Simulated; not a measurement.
# CH$_{2}$BF···HBr: what the fields show

Input file:

```
crystal:
  periodic: [false, false, false]
  atoms:
    - {symbol: B, position_ang: [-1.085302, 0.578759, 0.297504]}
    - {symbol: Br, position_ang: [2.604148, 0.621079, -0.719215]}
    - {symbol: C, position_ang: [-0.509570, -0.671166, 0.142603]}
    - {symbol: H, position_ang: [1.263413, 0.152811, -0.349535]}
    - {symbol: F, position_ang: [-1.554680, 1.755393, 0.423038]}
    - {symbol: H, position_ang: [-0.605782, -1.221612, -0.786135]}
    - {symbol: H, position_ang: [-0.112328, -1.215164, 0.991739]}
basis:
  gaussian: {orbitals: def2-TZVPP}
hamiltonian: {xc: pbe0, dispersion: d4}
output: {orbitals: {seedname: orbitals}}
```

Launched as:

```sh
dft run in.yaml --threads 4 --pin off --events-out ev --progress --plain --max-ram 9574MiB
```

The product side of a reaction path; geometry: PBE0-D4/def2-TZVP.

Computed with RKS PBE0-D4/def2-TZVPP.

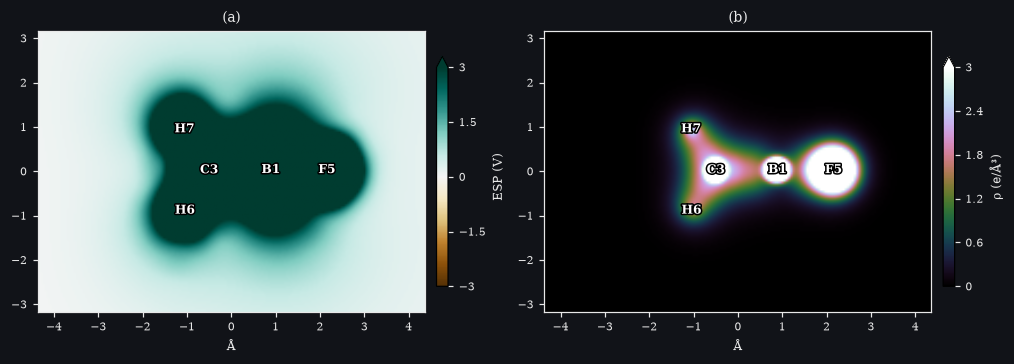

Figure 1. (a) electrostatic potential; (b) electron density on the plane of atoms B1, C3 and H7.

Q: What does the map show?

A: Atoms in the plane: B, C, F and H. B–F (1.27 Å): ρ is about 2.5 e/Å³ halfway. C–B (1.38 Å): ρ is about 1.8 e/Å³ halfway. C–H (1.08 Å): ρ is about 1.9 e/Å³ halfway. The potential has no marked negative region in this plane.

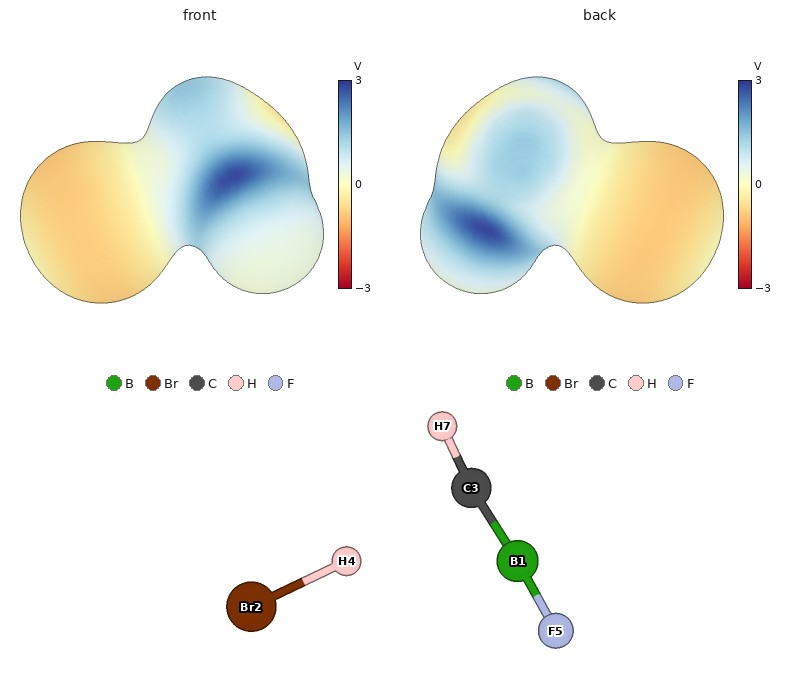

Figure 2. The molecular electrostatic potential painted on the density surface at 0.002 e/bohr³, seen from the front and from behind; red is negative and blue positive. The bare structure is drawn below in the same view.

Q: Describe the electrostatic potential map.

A: The most negative region (about −0.9 V) lies over Br2, the most positive (about +2.7 V) over B1.

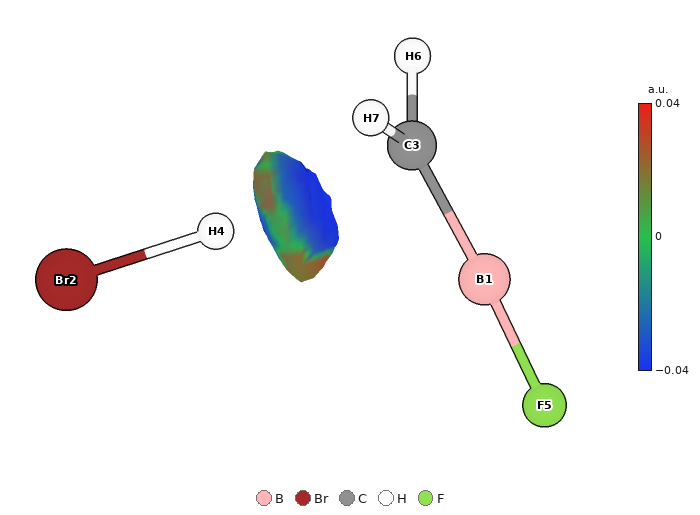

Figure 3. Non-covalent interaction (NCI) plot: the surface where the reduced density gradient is 0.6, for densities under 0.05 a.u., coloured by sign(λ₂)ρ; seen at a tilt.

Q: Identify the weak interactions.

A: H4···C3 (2.0 Å): an attractive contact (blue).

Cost: the PBE0-D4/def2-TZVPP run behind this (7 atoms in its input) needed 3.6 s of wall time on 4 threads of Intel Xeon at 2.5 GHz. The host was shared with other jobs. The program was a development build.
